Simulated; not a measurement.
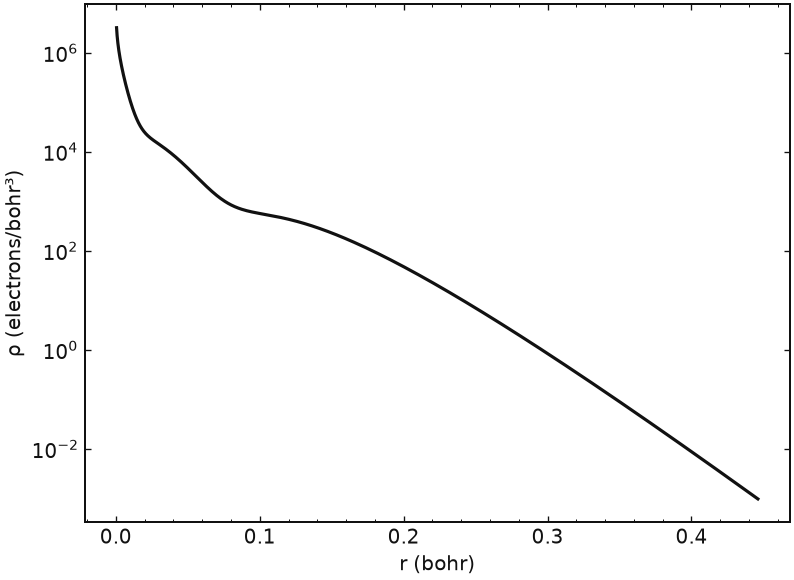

The Am⁷⁷⁺ ion in the configuration [Ar]. The calculation used the in-house radial solver at this level: scalar-relativistic Kohn-Sham, SCAN, spin-polarised, spherical densities, finite nucleus.

The plot shows the electron density ρ(r) on a logarithmic scale.

Read the plot.

The density falls from 3.2×10⁶ electrons/bohr³ at the inner end (r = 0.00053 bohr) to 0.001 at r = 0.446 bohr, a common measure of the size of an atom or ion. The steps in the slope mark the shells; the radial density has its minima at 0.017 and 0.087 bohr.

The run behind this took 0.1 s (wall time) on one thread (processor not recorded).
